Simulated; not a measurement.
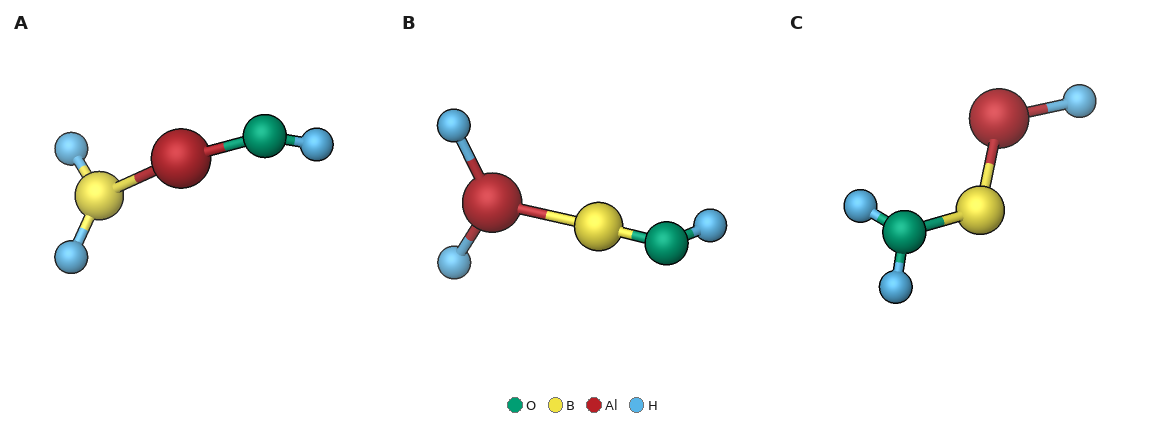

3 stationary structures of one formula. Charge 0, doublet. Geometries: PBE-D4/def2-SVP. Electronic energies: PBE-D4/def2-SVP, without zero-point energy. No frequency run is at hand to confirm each as a minimum.

> Rank them by energy, lowest first.

A is lowest (Cs); B lies 0.306 eV above it (Cs), C lies 3.819 eV above it (C1).

The determinant isn't a pure spin state (⟨S²⟩ up to 0.96).

Time and hardware: 3 timed runs behind this (inputs of 6 atoms) needed 14 to 36 s of wall time each, on 2 threads of Arm Neoverse V2. The hosts were shared with other jobs. The program was a development build.
